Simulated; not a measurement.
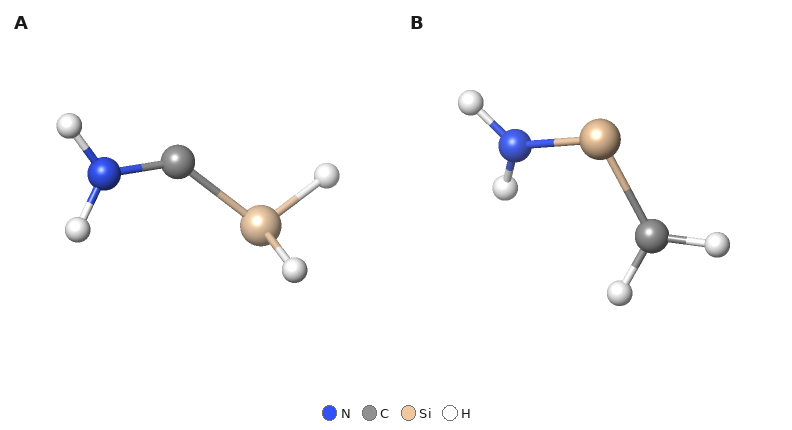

2 stationary structures of one formula. State: neutral, doublet. Geometries: PBE0-D4/def2-TZVP. Electronic energies: UHF-CCSD(T) (frozen core)/def2-TZVPP, without zero-point energy. No frequency run is at hand to confirm each as a minimum. Each is one conformer, not always the lowest.

Rank them by energy, lowest first.

Answer. B is lowest (C1); A lies 1.945 eV above it (C1).

Give E(B) − E(A) in eV at these levels too: PBE0-D4/def2-TZVPP; ωB97M-V/def2-TZVPP; PBE-D4/def2-TZVPP; UHF-CCSD(T) (frozen core)/def2-TZVPP; r2SCAN-D4/def2-TZVPP; B3LYP-D4/def2-TZVPP; PBE0-D4/def2-TZVP.

| level | E(B) − E(A) (eV) |
| --- | --- |
| PBE0-D4/def2-TZVPP | −1.783 |
| ωB97M-V/def2-TZVPP | −1.961 |
| PBE-D4/def2-TZVPP | −1.628 |
| UHF-CCSD(T) (frozen core)/def2-TZVPP | −1.945 |
| r2SCAN-D4/def2-TZVPP | −1.751 |
| B3LYP-D4/def2-TZVPP | −1.786 |
| PBE0-D4/def2-TZVP | −1.770 |

The determinant isn't a pure spin state (⟨S²⟩ up to 1.07).

Time and hardware: 14 timed runs behind this (inputs of 7 atoms) took 2.9 to 80 s of wall time each (median 7.5 s), on 2 threads of Arm Neoverse V1. The hosts were shared, so the times are rough. The program was a development build.
